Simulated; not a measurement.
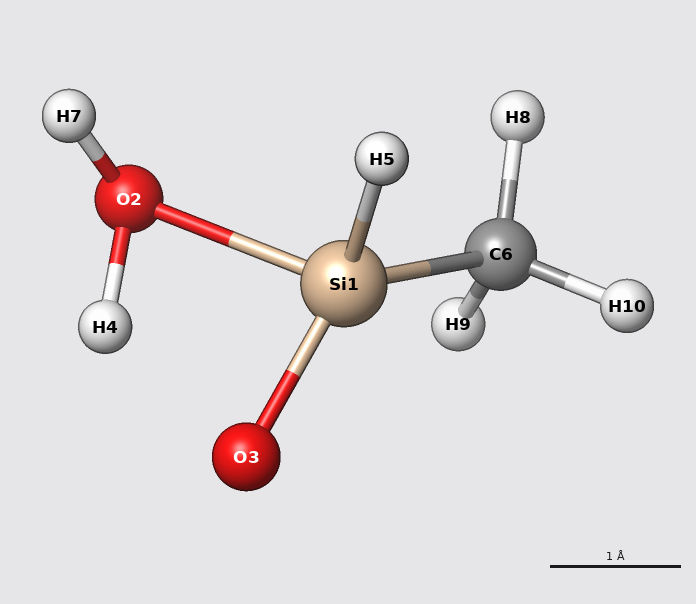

Orthographic view with a scale bar. The geometry was computed by a saddle-point search with PBE0-D4/def2-TZVP.

Write Cartesian coordinates in Å in the frame of the picture: x to the right, y up, z towards the viewer, origin at the mean of the atomic positions.

```xyz
10
CH6O2Si
Si   0.05  -0.23   0.60
O   -1.61   0.43  -0.05
O   -0.71  -1.56   0.88
H   -1.79  -0.56   0.30
H    0.34   0.74   1.71
C    1.26   0.00  -0.78
H   -2.07   1.07   0.51
H    1.39   1.06  -1.02
H    0.93  -0.54  -1.67
H    2.23  -0.40  -0.48
```

Cost: the run behind this (10 atoms in its input) took 12 s of wall time on 4 threads of Intel Xeon at 2.7 GHz. The host was shared with other jobs. The program was a development build.
